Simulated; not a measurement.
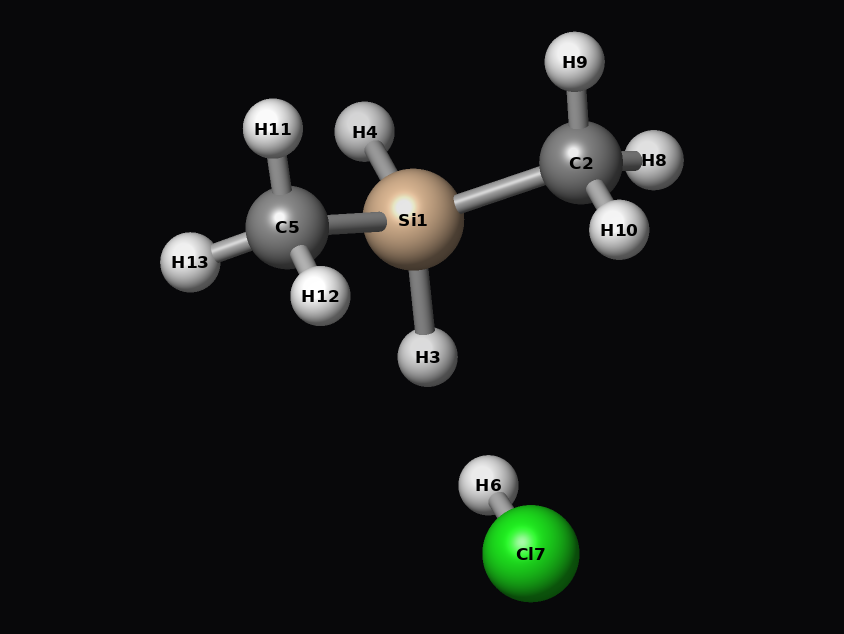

The computed structure is the end point of a PBE0-D4/def2-TZVP optimisation.

Give these bond angles: C2–Si1–C5, C2–Si1–H3, C2–Si1–H4, Si1–C2–H9, Si1–C2–H10, Si1–C2–H8.

```
     angle  degrees
 C2–Si1–C5    112.3
 C2–Si1–H3    108.7
 C2–Si1–H4    110.5
 Si1–C2–H9    110.7
Si1–C2–H10    110.7
 Si1–C2–H8    111.2
```

Timing: the PBE0-D4/def2-TZVP run behind this (13 atoms in its input) needed 47 s on 8 threads of Arm Neoverse V2. The host was shared, and the program was a development build.
